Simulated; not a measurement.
Geometry relaxation, with input and output: AlPN₂H₈

AlPN₂H₈, computed with RKS PBE-D4/def2-SVP.

The input holds or restrains some coordinates. It belongs to a series of runs on one base structure; here: pulled along the bonds that form and break, towards end B. Figures and captions count atoms from 1; the log counts them from 0 in places.

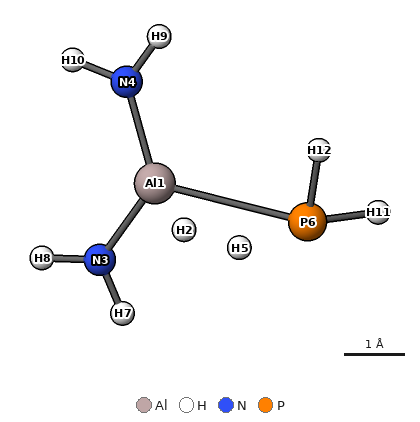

The input geometry (ball-and-stick view, seen at a tilt; atoms are numbered from 1 in the order of the input). Sticks mark near contacts. Bond lengths as drawn: Al–N 1.77 to 1.78 Å, Al–P 2.66 Å, H–N 1.01 Å and H–P 1.39 Å.

**The input**
```yaml
crystal:
  periodic: [false, false, false]
  atoms:
    - { symbol: Al, position_ang: [-0.3629, 0.2219, 0.3072] }
    - { symbol: H, position_ang: [0.0171, 0.6779, -1.6086] }
    - { symbol: "N", position_ang: [-0.0721, 1.7278, 1.2003] }
    - { symbol: "N", position_ang: [-1.8038, -0.8215, 0.3856] }
    - { symbol: H, position_ang: [0.9194, 0.3442, -1.7813] }
    - { symbol: P, position_ang: [1.8669, -0.7993, -0.7229] }
    - { symbol: H, position_ang: [0.8258, 2.1858, 1.279] }
    - { symbol: H, position_ang: [-0.7525, 2.271, 1.7118] }
    - { symbol: H, position_ang: [-1.9522, -1.721, -0.0543] }
    - { symbol: H, position_ang: [-2.6411, -0.581, 0.899] }
    - { symbol: H, position_ang: [2.8461, -1.6991, -0.3097] }
    - { symbol: H, position_ang: [1.1092, -1.8069, -1.3062] }
basis:
  gaussian: { orbitals: def2-SVP }
hamiltonian:
  xc: pbe
  dispersion: d4
relax:
  f_tol: 0.15
  max_steps: 25
  restrain:
    - { distance: [0, 5], at: 2.28, k: 30.0 }
    - { distance: [4, 1], at: 0.62, k: 30.0 }
    - { distance: [0, 1], at: 2.82, k: 30.0 }
    - { distance: [4, 5], at: 2.68, k: 30.0 }
```

Launch command:
```bash
dft run input.yaml --threads 2 --pin off --max-ram 3072MiB --backend cpu --events-out ev --progress --plain --runs-dir out
```

**Output**
```
The last accepted step is kept in [file] (removed where the run ends without a failure and the disk answers)
Engine: dft, x86_64-unknown-linux-gnu
Functional definition: PBE
  parameter kappa = 0.804
  parameter beta = 0.06672455060314922
  exchange = pbe_x(kappa = kappa, mu = beta*pi^2/3)
  correlation = pbe_c(beta = beta)
1208 factors; their error is unknown
mean field evaluation 1: about -18959.6349 eV, gradient 9.1e1 eV
mean field evaluation 2: about -18858.6297 eV, gradient 1.8e2 eV
mean field evaluation 4: about -18974.8524 eV, gradient 2.3e1 eV
mean field evaluation 8: about -18976.7115 eV, gradient 5.5e-1 eV
mean field evaluation 16: about -18976.6643 eV, gradient 5.2e-4 eV
mean field -18976.66430895 eV, -697.3795505088 hartree, gradient 6.6e-5 eV, S^2 0.000000; 0 other end points of the search recorded, 0 dependent functions left out
the calculation of the forces begins
reference -18976.66435069 eV, -697.3795520429 hartree; 25, 25 occupied and 79, 79 virtual orbitals, 1208 factors
relax step   1: F+E_penalty+E_count = -18976.91098829 eV  Δ(F+E_penalty+E_count) = +0.000e0 eV  max|allowed force component| = 1.665e0 eV/Å  E_restraint = 25.03143038 eV  max|allowed force component, restraints' pulls added| = 2.571e1 eV/Å  Δτ_max = 0.0000 Å  (29 SCF iters, accepted)
  distance Al 0 - P 5 = 2.6601 Å
  distance H 4 - H 1 = 0.9774 Å
  distance Al 0 - H 1 = 2.0056 Å
  distance H 4 - P 5 = 1.8236 Å
these checks for a lower state are left out or cut short: starts, cluster_reference, orbital_swaps, neighbouring_geometries, increment
1208 factors; their error is unknown
mean field -18976.91996256 eV, -697.3889456057 hartree, gradient 2.2e-5 eV, S^2 0.000000; 0 other end points of the search recorded, 0 dependent functions left out
[... from here on the field's lines of each further geometry are left out, up to the last ...]
relax step   2: F+E_penalty+E_count = -18977.15203169 eV  Δ(F+E_penalty+E_count) = -2.410e-1 eV  max|allowed force component| = 1.980e0 eV/Å  E_restraint = 10.53099933 eV  max|allowed force component, restraints' pulls added| = 1.562e1 eV/Å  Δτ_max = 0.1948 Å  (34 SCF iters, accepted)
relax step   3: F+E_penalty+E_count = -18977.08027058 eV  Δ(F+E_penalty+E_count) = +7.176e-2 eV  max|allowed force component| = 4.678e0 eV/Å  E_restraint = 2.40994273 eV  max|allowed force component, restraints' pulls added| = 6.427e0 eV/Å  Δτ_max = 0.1947 Å  (34 SCF iters, accepted)
relax step   4: F+E_penalty+E_count = -18977.27921345 eV  Δ(F+E_penalty+E_count) = -1.989e-1 eV  max|allowed force component| = 5.028e0 eV/Å  E_restraint = 0.09554723 eV  max|allowed force component, restraints' pulls added| = 3.782e0 eV/Å  Δτ_max = 0.1944 Å  (30 SCF iters, accepted)
relax step   5: F+E_penalty+E_count = -18977.71844044 eV  Δ(F+E_penalty+E_count) = -4.392e-1 eV  max|allowed force component| = 3.750e0 eV/Å  E_restraint = 0.07417298 eV  max|allowed force component, restraints' pulls added| = 1.896e0 eV/Å  Δτ_max = 0.1949 Å  (29 SCF iters, accepted)
relax step   6: F+E_penalty+E_count = -18977.99302764 eV  Δ(F+E_penalty+E_count) = -2.746e-1 eV  max|allowed force component| = 2.535e0 eV/Å  E_restraint = 0.11818197 eV  max|allowed force component, restraints' pulls added| = 4.680e-1 eV/Å  Δτ_max = 0.2000 Å  (28 SCF iters, accepted)
relax step   7: F+E_penalty+E_count = -18978.17110850 eV  Δ(F+E_penalty+E_count) = -1.781e-1 eV  max|allowed force component| = 1.638e0 eV/Å  E_restraint = 0.18330858 eV  max|allowed force component, restraints' pulls added| = 1.518e0 eV/Å  Δτ_max = 0.1902 Å  (29 SCF iters, accepted)
relax step   8: F+E_penalty+E_count = -18978.21623423 eV  Δ(F+E_penalty+E_count) = -4.513e-2 eV  max|allowed force component| = 2.426e0 eV/Å  E_restraint = 0.12958694 eV  max|allowed force component, restraints' pulls added| = 3.121e-1 eV/Å  Δτ_max = 0.1995 Å  (29 SCF iters, accepted)
relax step   9: F+E_penalty+E_count = -18978.21676321 eV  Δ(F+E_penalty+E_count) = -5.290e-4 eV  max|allowed force component| = 2.582e0 eV/Å  E_restraint = 0.11934607 eV  max|allowed force component, restraints' pulls added| = 2.006e-1 eV/Å  Δτ_max = 0.1882 Å  (29 SCF iters, accepted)
relax step  10: F+E_penalty+E_count = -18978.22205148 eV  Δ(F+E_penalty+E_count) = -5.288e-3 eV  max|allowed force component| = 2.515e0 eV/Å  E_restraint = 0.11832099 eV  max|allowed force component, restraints' pulls added| = 5.165e-2 eV/Å  Δτ_max = 0.1720 Å  (28 SCF iters, accepted)
relax step  11: F+E_penalty+E_count = -18978.29512337 eV  Δ(F+E_penalty+E_count) = -7.307e-2 eV  max|allowed force component| = 4.578e-1 eV/Å  E_restraint = 0.41292630 eV  max|allowed force component, restraints' pulls added| = 5.237e0 eV/Å  Δτ_max = 0.1968 Å  (28 SCF iters, rejected (line search))
relax step  12: F+E_penalty+E_count = -18978.26239909 eV  Δ(F+E_penalty+E_count) = -4.035e-2 eV  max|allowed force component| = 1.877e0 eV/Å  E_restraint = 0.16405219 eV  max|allowed force component, restraints' pulls added| = 1.206e0 eV/Å  Δτ_max = 0.0970 Å  (28 SCF iters, rejected (line search))
relax step  13: F+E_penalty+E_count = -18978.23416252 eV  Δ(F+E_penalty+E_count) = -1.211e-2 eV  max|allowed force component| = 2.430e0 eV/Å  E_restraint = 0.12692959 eV  max|allowed force component, restraints' pulls added| = 2.304e-1 eV/Å  Δτ_max = 0.0474 Å  (29 SCF iters, accepted)
the calculation of the forces begins
reference -18977.99530556 eV, -697.4284637321 hartree; 25, 25 occupied and 79, 79 virtual orbitals, 1208 factors
relax step  14: F+E_penalty+E_count = -18978.23280416 eV  Δ(F+E_penalty+E_count) = +1.358e-3 eV  max|allowed force component| = 2.525e0 eV/Å  E_restraint = 0.12273564 eV  max|allowed force component, restraints' pulls added| = 1.073e-1 eV/Å  Δτ_max = 0.1000 Å  (28 SCF iters, accepted)
  distance Al 0 - P 5 = 2.2976 Å
  distance H 4 - H 1 = 0.7085 Å
  distance Al 0 - H 1 = 2.8217 Å
  distance H 4 - P 5 = 2.6860 Å
1208 factors; their error is unknown
mean field evaluation 128: about -18977.9953 eV, gradient 4.4e-4 eV
```

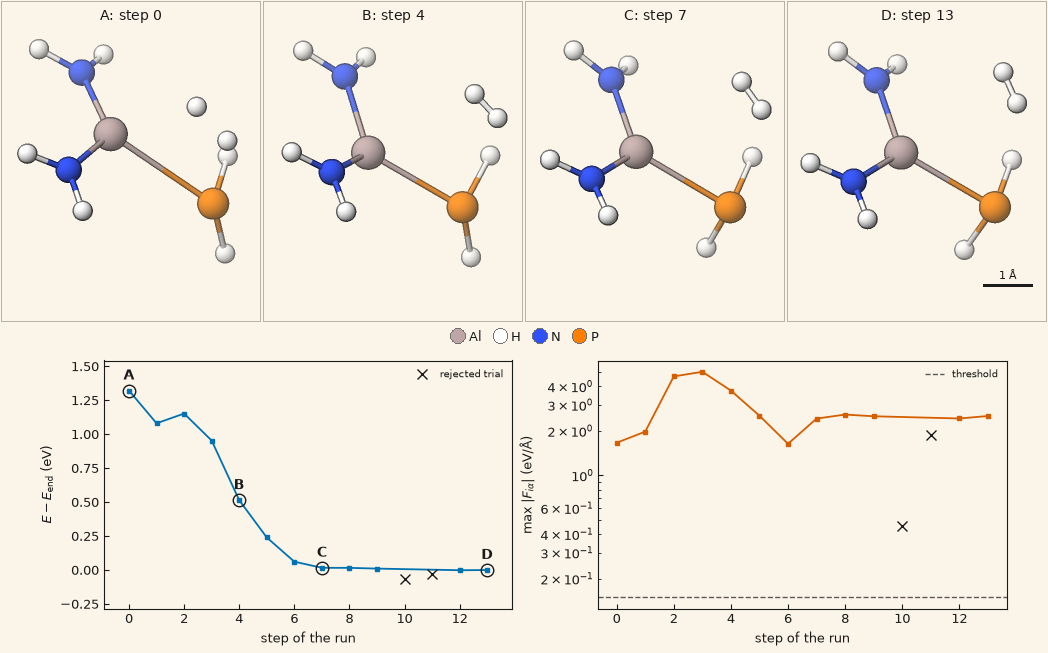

Frames of the restrained relaxation (ball-and-stick view, seen at a tilt) above the curves, on which the letters mark them (the first geometry is step 0 here and step 1 in the log).

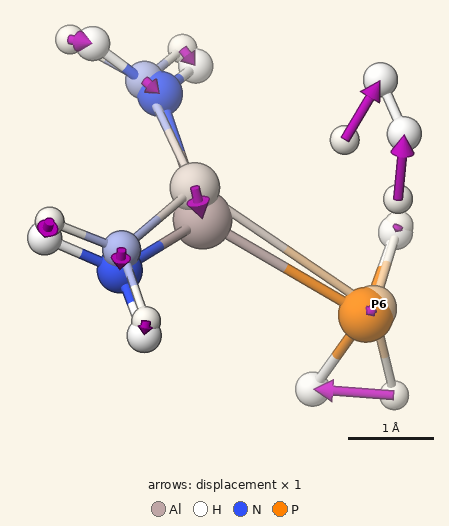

Start (faint) and end (solid) with the displacements as pink arrows, at true length (ball-and-stick view, seen at a tilt). The two geometries are laid on each other by the best rigid fit. The energy falls by 1.322 eV in 13 geometry steps. Largest force component: 1.7 eV/Å at the start, 2.5 eV/Å at the end. The line search rejected the trial steps at points 10, 11 (counted from 0) and went back. The largest move after the best rigid fit is that of H11, 0.97 Å. Largest moves by element: H 0.97 Å, Al 0.43 Å, N 0.29 Å, P 0.12 Å. Distances before and after: Al1–P6 2.660 → 2.298 Å, H2–H5 0.977 → 0.709 Å, P6–H11 1.393 → 1.444 Å, Al1–N3 1.775 → 1.790 Å. New bonds form: H2–H5 (0.98 → 0.71 Å). Among the angles that change: Al1–P6–H11 136.3° → 95.0°, N3–Al1–N4 127.4° → 119.5°, N3–Al1–P6 112.5° → 118.4°. (Atoms are counted from 1 in the order of the input.)

```
mean field -18977.99526477 eV, -697.4284622331 hartree, gradient 2.1e-5 eV, S^2 0.000000; 1 other end points of the search recorded, 0 dependent functions left out
the calculation of the forces begins
reference -18977.99530556 eV, -697.4284637321 hartree; 25, 25 occupied and 79, 79 virtual orbitals, 1208 factors
Total energy: -18978.23284495 eV, -697.4371931437 hartree
Atom 0 at     0.002934     0.045235     0.436008 Å, force    -0.440951     0.159941     0.311208 eV/Å
Atom 1 at    -0.377888     0.591486    -2.305952 Å, force    -2.524947    -0.328727    -0.197698 eV/Å
Atom 2 at     0.122053     1.560889     1.380553 Å, force     0.004807    -0.022990    -0.047346 eV/Å
Atom 3 at    -1.582687    -0.768106     0.268335 Å, force     0.004546     0.031410     0.008550 eV/Å
Atom 4 at     0.322719     0.683784    -2.254900 Å, force     2.432653     0.414683     0.072563 eV/Å
Atom 5 at     1.891387    -0.744554    -0.607603 Å, force     0.532935    -0.265457    -0.147390 eV/Å
Atom 6 at     0.965238     2.136250     1.422189 Å, force     0.011137     0.005117     0.003326 eV/Å
Atom 7 at    -0.625447     2.008972     1.913841 Å, force    -0.006765    -0.013947     0.005869 eV/Å
Atom 8 at    -1.709169    -1.697354    -0.136163 Å, force    -0.004649    -0.001017    -0.012399 eV/Å
Atom 9 at    -2.474397    -0.424987     0.631728 Å, force    -0.003064    -0.005956    -0.002561 eV/Å
Atom 10 at     2.305640    -1.579317     0.495205 Å, force    -0.003514     0.018157    -0.003029 eV/Å
Atom 11 at     1.159518    -1.812496    -1.243342 Å, force    -0.002185     0.008788     0.008907 eV/Å
Dipole moment:    -0.361669     0.050525     0.185153 e Å
```

**Trajectory as extended XYZ (Å, eV, eV/Å), 9 of the 14 frames kept, from step=1 to step=14**
```
12
Properties=species:S:1:pos:R:3:forces:R:3 step=1 energy=-18976.91099
Al   -0.3629    0.2219    0.3072    1.4462  -0.7774  -0.4819
H     0.0171    0.6779   -1.6086    0.8966  -0.3762  -0.4810
N    -0.0721    1.7278    1.2003   -0.1926  -0.2103  -0.0155
N    -1.8038   -0.8215    0.3856    0.1791   0.2656   0.0842
H     0.9194    0.3442   -1.7813   -1.2019   0.6438   0.1501
P     1.8669   -0.7993   -0.7229   -1.0046   1.6648   0.4565
H     0.8258    2.1858    1.2790    0.4904   0.0950  -0.0563
H    -0.7525    2.2710    1.7118   -0.4678   0.2573   0.2332
H    -1.9522   -1.7210   -0.0543    0.1386  -0.3250  -0.2762
H    -2.6411   -0.5810    0.8990   -0.4464   0.1991   0.3054
H     2.8461   -1.6991   -0.3097    0.8447  -0.7172   0.6603
H     1.1092   -1.8069   -1.3062   -0.6823  -0.7194  -0.5787
12
Properties=species:S:1:pos:R:3:forces:R:3 step=3 energy=-18977.08027
Al   -0.2126    0.0394    0.5447    0.4841  -0.4660   0.2702
H     0.0755    0.7672   -1.9231   -4.6775   1.5055   0.3876
N    -0.0698    1.7167    1.1978   -0.0071  -0.4873  -0.0742
N    -1.7955   -0.8175    0.3868    0.3526   0.2381   0.0975
H     0.7134    0.5730   -2.0114    4.2983  -1.2765  -0.5657
P     1.8272   -0.8859   -0.4547   -1.5039   1.4748  -1.3613
H     0.8319    2.1858    1.2780    0.1857  -0.0089  -0.0486
H    -0.7611    2.2684    1.7086   -0.1597  -0.1053  -0.0840
H    -1.9466   -1.7238   -0.0566    0.1912  -0.0884  -0.0397
H    -2.6444   -0.5731    0.9000   -0.0499   0.1956  -0.0087
H     2.8736   -1.7440   -0.2598    0.8083  -1.2041   1.3626
H     1.1082   -1.8063   -1.3104    0.0780   0.2227   0.0641
12
Properties=species:S:1:pos:R:3:forces:R:3 step=4 energy=-18977.27921
Al   -0.1213   -0.0535    0.6272   -0.6912   0.1889   0.4919
H     0.0181    0.8349   -2.0276   -5.0285   1.3036   0.8547
N    -0.0506    1.6744    1.2025    0.1311  -0.5332   0.0093
N    -1.7595   -0.8193    0.3948    0.4207   0.1375   0.1734
H     0.6488    0.6801   -2.1601    4.8063  -1.1633  -0.9912
P     1.7928   -0.8879   -0.3864   -0.5113   0.6625  -1.7151
H     0.8408    2.1730    1.2709    0.0389  -0.0635  -0.0401
H    -0.7623    2.2350    1.6858   -0.0011  -0.2781  -0.1662
H    -1.9253   -1.7250   -0.0514    0.1744  -0.0142   0.0464
H    -2.6204   -0.5498    0.8856    0.1767   0.1531  -0.1157
H     2.8331   -1.7717   -0.1325    0.3105  -0.7580   1.1480
H     1.1057   -1.7904   -1.3088    0.1736   0.3646   0.3045
12
Properties=species:S:1:pos:R:3:forces:R:3 step=6 energy=-18977.99303
Al   -0.0764   -0.0923    0.6284   -0.6891   0.3550   0.2476
H    -0.0222    0.7908   -2.0585   -2.5352   0.0041   0.9225
N     0.0050    1.6002    1.2507    0.0213  -0.1982   0.0722
N    -1.7005   -0.8531    0.4206   -0.0207  -0.0078   0.1515
H     0.6198    0.8142   -2.3508    2.3316   0.1155  -1.0857
P     1.7866   -0.7730   -0.5375    0.8393  -0.3112  -0.5868
H     0.8885    2.1131    1.3234   -0.0437  -0.0480  -0.0408
H    -0.7450    2.1733    1.6524    0.0768  -0.1915  -0.0426
H    -1.8580   -1.8068    0.0733    0.0752   0.1941   0.0849
H    -2.5865   -0.4777    0.7918    0.3152  -0.0964  -0.1372
H     2.6010   -1.7451    0.1633   -0.4680   0.0698   0.2393
H     1.0876   -1.7439   -1.3573    0.0973   0.1146   0.1750
12
Properties=species:S:1:pos:R:3:forces:R:3 step=7 energy=-18978.17111
Al   -0.0560   -0.0622    0.5431   -0.6328   0.4175   0.3830
H    -0.1293    0.7402   -2.1622   -1.6383  -0.1753   0.2532
N     0.0325    1.5795    1.2802    0.0109  -0.0921   0.0357
N    -1.6712   -0.8437    0.4012   -0.0427  -0.0441   0.0618
H     0.5720    0.8380   -2.3325    1.4902   0.2471  -0.3825
P     1.8390   -0.7453   -0.5670    0.8789  -0.7293  -0.0590
H     0.9040    2.1188    1.3055   -0.1034  -0.0551  -0.0066
H    -0.7135    2.1168    1.7375    0.1394  -0.1757  -0.0819
H    -1.8308   -1.7938    0.0473    0.0377   0.1840   0.0720
H    -2.5508   -0.4656    0.7816    0.2830  -0.1063  -0.1265
H     2.4800   -1.7474    0.3101   -0.5012   0.4539  -0.2224
H     1.1240   -1.7354   -1.3447    0.0783   0.0753   0.0732
12
Properties=species:S:1:pos:R:3:forces:R:3 step=9 energy=-18978.21676
Al    0.0099    0.0117    0.4568   -0.5368   0.3760   0.3046
H    -0.3238    0.6841   -2.2604   -2.5820  -0.1452  -0.2389
N     0.1041    1.5804    1.3277   -0.0432  -0.1244  -0.0205
N    -1.5803   -0.8023    0.2851    0.0469  -0.0510   0.0267
H     0.3804    0.7210   -2.2031    2.4907   0.2358   0.1086
P     1.9121   -0.7616   -0.5717    0.4493  -0.2910  -0.1453
H     0.9152    2.2002    1.2670   -0.0101  -0.0280   0.0531
H    -0.6177    2.0080    1.9146    0.0613  -0.0329  -0.0765
H    -1.7074   -1.7289   -0.1330    0.0003   0.1025   0.0778
H    -2.4613   -0.4818    0.6981    0.0663  -0.0290  -0.0664
H     2.2412   -1.6820    0.4902    0.0202   0.0150   0.0151
H     1.1274   -1.7491   -1.2714    0.0371  -0.0278  -0.0383
12
Properties=species:S:1:pos:R:3:forces:R:3 step=11 energy=-18978.29512 accepted=F
Al    0.0007    0.0153    0.4564   -0.4578   0.2078   0.2566
H    -0.3718    0.7846   -2.2348    0.3665  -0.0947  -0.0730
N     0.0988    1.5726    1.3302   -0.0551   0.0088   0.0539
N    -1.5848   -0.8003    0.2948    0.0140  -0.0439   0.0125
H     0.4003    0.6561   -2.2858   -0.4368   0.1637  -0.0382
P     1.9031   -0.7698   -0.5666    0.4295  -0.1058  -0.3567
H     0.9305    2.1652    1.3216    0.0277   0.0134   0.0286
H    -0.6376    2.0198    1.8828    0.0516  -0.0420  -0.0549
H    -1.7132   -1.7291   -0.1133    0.0037   0.0363   0.0264
H    -2.4706   -0.4697    0.6844    0.0078   0.0037  -0.0221
H     2.2982   -1.6587    0.4841    0.0279  -0.1158   0.1762
H     1.1462   -1.7864   -1.2539    0.0209  -0.0313  -0.0093
12
Properties=species:S:1:pos:R:3:forces:R:3 step=12 energy=-18978.26240 accepted=F
Al    0.0012    0.0224    0.4424   -0.4628   0.2063   0.2685
H    -0.3597    0.6991   -2.2723   -1.8768  -0.0848  -0.1475
N     0.1126    1.5674    1.3387   -0.0342  -0.0533  -0.0221
N    -1.5823   -0.7998    0.2887    0.0252   0.0099   0.0085
H     0.3612    0.7277   -2.2274    1.7877   0.1638   0.0257
P     1.8921   -0.7636   -0.5990    0.5074  -0.2701  -0.1459
H     0.9575    2.1393    1.3704    0.0420   0.0283   0.0046
H    -0.6354    2.0305    1.8583   -0.0032  -0.0160   0.0103
H    -1.7063   -1.7368   -0.0999   -0.0003   0.0210   0.0001
H    -2.4735   -0.4565    0.6532   -0.0026  -0.0043  -0.0020
H     2.2883   -1.6173    0.4951    0.0060   0.0033   0.0007
H     1.1443   -1.8125   -1.2481    0.0116  -0.0042  -0.0009
12
Properties=species:S:1:pos:R:3:forces:R:3 step=14 energy=-18978.23280
Al    0.0029    0.0452    0.4360   -0.4410   0.1599   0.3112
H    -0.3779    0.5915   -2.3060   -2.5249  -0.3287  -0.1977
N     0.1221    1.5609    1.3806    0.0048  -0.0230  -0.0473
N    -1.5827   -0.7681    0.2683    0.0045   0.0314   0.0086
H     0.3227    0.6838   -2.2549    2.4327   0.4147   0.0726
P     1.8914   -0.7446   -0.6076    0.5329  -0.2655  -0.1474
H     0.9652    2.1362    1.4222    0.0111   0.0051   0.0033
H    -0.6254    2.0090    1.9138   -0.0068  -0.0139   0.0059
H    -1.7092   -1.6974   -0.1362   -0.0046  -0.0010  -0.0124
H    -2.4744   -0.4250    0.6317   -0.0031  -0.0060  -0.0026
H     2.3056   -1.5793    0.4952   -0.0035   0.0182  -0.0030
H     1.1595   -1.8125   -1.2433   -0.0022   0.0088   0.0089
```

**Summary**

```csv
quantity,value
outcome,converged under the restraints of the input
total energy,−18978.2328 eV
mean-field energy,−18977.9953 eV
"largest force (length of the vector) at the end, held atoms and coordinates included",2.554 eV/Å
hardware,"2 threads of Intel Xeon (Sapphire Rapids), 16 GiB of memory available, shared host"
wall time,20 s (CPU time 38 s)
peak memory,0.17 GiB
```
